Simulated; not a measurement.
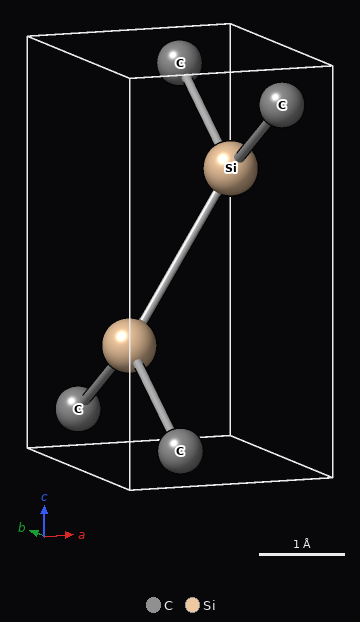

Fig. 1: The structure as given in the input (ball-and-stick view of the cell of the calculation, seen slightly off an axis).

**Single-point calculation, with input and output: SiC**

System: SiC (Pmma, 4 atoms in the cell).
Method: density functional or hybrid calculation with the settings of its input, plane waves.

The structure was built on a prototype by a generator. The geometry comes from this level: r2SCAN.

### Input file
```yaml
crystal:
  lattice:
    - [2.5765145466, 0.0, 0.0]
    - [0.0, 3.3574656253, 0.0]
    - [0.0, 0.0, 4.9411647832]
  atoms:
    - { symbol: C, position: [0.75, 0.0, 0.9125510269] }
    - { symbol: C, position: [0.25, 0.0, 0.0874489731] }
    - { symbol: Si, position: [0.25, 0.5, 0.2924326166] }
    - { symbol: Si, position: [0.75, 0.5, 0.7075673834] }
kpoints:
  mp_grid: { grid: [4, 4, 2] }
hamiltonian:
  xc: { exchange: pbe, correlation: pbe, exx: { coeff: -0.2, omega: 0.3 } }
scf:
  occupations: { method: fermi_dirac, width: 0.02 }
  n_extra_bands: 5
output:
  forces: true
  stress: true
  eigenvalues: true
```

Machine: 4 CPU threads, shared host.

Launch command:
```bash
dft run input.yaml --threads 4 --pin off --max-ram 3686MiB --backend cpu --events-out ev --progress --plain --runs-dir out
```

### What the program printed
```
Error: invalid value for `hamiltonian.xc.exx.coeff`: must be finite and in (0, 1]; got -0.2
```

### Outcome

- outcome: refused by the program
- space group (tolerance 0.01 Å): Pmma (51)

### What went wrong

Some settings of this run were drawn to be unusual or wrong. The program refused the input: “invalid value for `hamiltonian.xc.exx.coeff`: must be finite and in (0, 1]; got -0.2”

The run behind this (4 atoms in its input) lasted 0.01 s of wall time on 4 threads (processor not recorded). The program was a development build.
